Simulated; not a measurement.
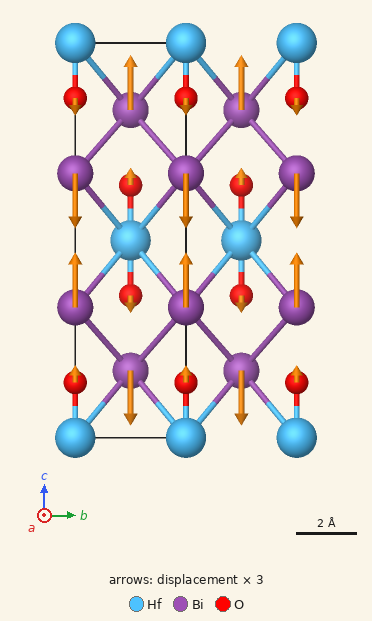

A relaxation of solid HfBi2O2 (a generated structure, set up in I4/mmm) (coarse preliminary run). The starting structure is drawn; orange arrows show the displacements (the part carried along by the change of the cell is left out), magnified 3 times.

The picture is a ball-and-stick view of the conventional cell (2 times the calculation's cell), repeated 1 × 2 × 1 with one cell outlined, seen along the a axis. Lengths and directions refer to the drawn axes.

Theory: DFT PBE, scalar-relativistic, plane waves, PAW. (plane-wave cutoff 420 eV; k-point mesh 6 × 6 × 6; occupations gaussian; smearing width 0.1 eV; no spin polarisation; cell and atoms relaxed; force threshold 0.04 eV/Å; at most 70 steps)

Q: Which element moves most?

A: Bismuth: up to 0.62 Å, against 0.20 Å for oxygen.

Q: What did the optimiser do to the structure, and how much energy did it gain?

A: The largest moves relative to the cell, 0.62 Å, are those of Bi atoms. Largest moves by element: Bi 0.62 Å, O 0.20 Å. Hf stays in place. Cell: a = b 3.712 → 4.036 Å (+8.7 %), c 13.231 → 12.878 Å (−2.7 %). Volume +15.1 %. Some distances before and after: Bi–Bi 4.493 → 3.143 Å, Bi–Bi 3.375 → 4.360 Å, Bi–Hf 3.455 → 3.258 Å, Hf–O 1.851 → 1.997 Å. Among the angles between lasting bonds that change: Hf–Bi–Hf 98.9° → 122.3°, Hf–Bi–Hf 65.0° → 76.5°. The space group stays I4/mmm (No. 139). Over 11 accepted moves (13 points after the start) the energy falls by 2.108 eV per cell of the calculation. Largest force component: 3.4 eV/Å at the start, 0.01 eV/Å at the end. Pressure: 20.00 GPa at the start and 0.10 GPa at the end. The SCF was repeated twice at an unchanged geometry on a basis and grid sized afresh for the cell, which shifted the energy by 59.4 meV per cell of the calculation at most. The run took 50 s on 1 thread of Intel(R) Xeon(R) 6975P-C (Granite Rapids) (shared host), peak memory 0.49 GiB.
